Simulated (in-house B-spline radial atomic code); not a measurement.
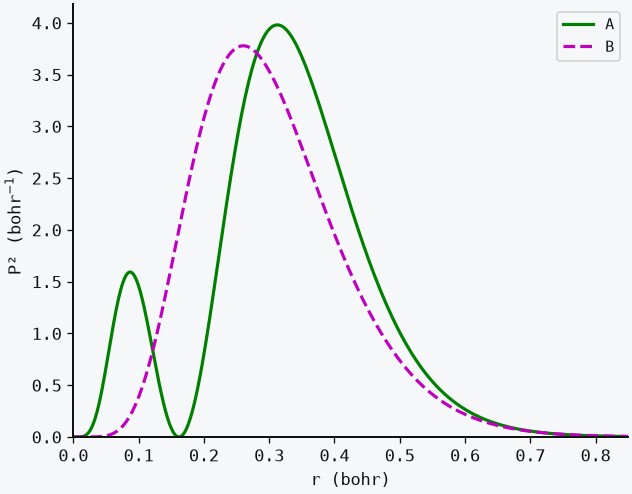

U⁴²⁺ (Z = 92, 50 electrons) in the configuration [Kr] 4d10 4f4 (high spin). Method: scalar-relativistic (spin-free one-electron X2C) AM05, spin-polarised, spherical fractional occupations, Fermi nucleus, basis-set limit; computed with an in-house B-spline radial code. Radial functions and radii carry no picture-change correction.

The plot shows the radial probability densities P² of 4d up and 4f up.

Question: Which curve belongs to which orbital?

Answer: A is 4d up; B is 4f up. 4f up: outer maximum at 0.260 bohr, ⟨r⟩ = 0.305 bohr, 0 nodes, eigenvalue −1950 eV; 4d up: outer maximum at 0.312 bohr, ⟨r⟩ = 0.327 bohr, 1 node, eigenvalue −2281 eV.

The run behind this needed 0.19 s on one thread (processor not recorded).
